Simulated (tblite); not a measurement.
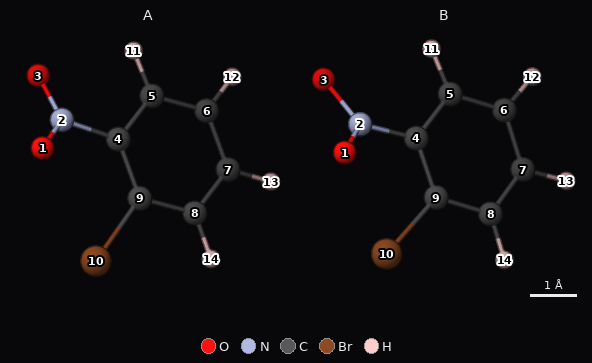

Two geometries of C$_{6}$H$_{4}$BrNO$_{2}$, drawn at one scale. One is the start of a relaxation, the other its converged end. A ball-and-stick model, seen at a tilt.

Level of theory: tblite, GFN2-xTB geometry optimisation, gas phase. 

Which one is relaxed?

Structure A is the relaxed one. The largest move after the best rigid fit is that of O3, 0.26 Å. Largest moves by element: O 0.26 Å, Br 0.20 Å, N 0.11 Å, H 0.09 Å, C 0.07 Å. Near-neighbour distances that change, for instance: O1–Br10 2.503 → 2.824 Å, N2–O3 1.378 → 1.212 Å, O1–N2 1.263 → 1.209 Å, N2–C4 1.418 → 1.445 Å. Bond angles that change, for instance: N2–C4–C9 117.0° → 122.9°, C4–C9–Br10 118.3° → 123.0°, O1–N2–O3 120.8° → 125.1°. Over 46 geometry steps the energy falls by 96.1 kJ/mol. Cost: 0.3 s on 1 thread of Intel(R) Xeon(R) 6975P-C (shared host).
